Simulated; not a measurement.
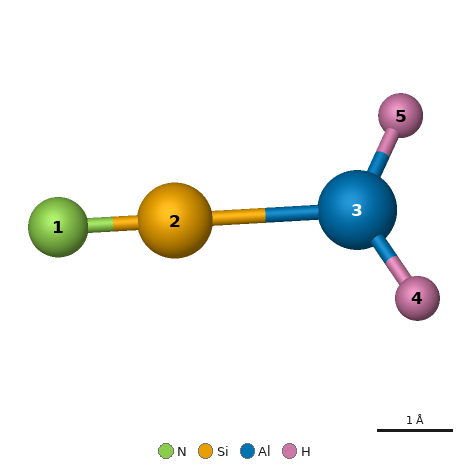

Orthographic view with a scale bar. Computed geometry: PBE0-D4/def2-TZVP optimisation. No frequency run is at hand to confirm it as a minimum.

Reconstruct the coordinates (Å) as seen: x to the right, y up, z towards the viewer, origin at the mean of the atomic positions.

```xyz
5
AlH2NSi
N   -2.99  -0.17   0.18
Si  -1.43  -0.08   0.09
Al   1.01   0.06  -0.06
H    1.82  -1.13   0.59
H    1.59   1.32  -0.80
```

Cost: the PBE0-D4/def2-TZVP run behind this (5 atoms in its input) took 7 s on 2 threads of Arm Neoverse V2. The host was shared, so the time is rough. The program was a development build.
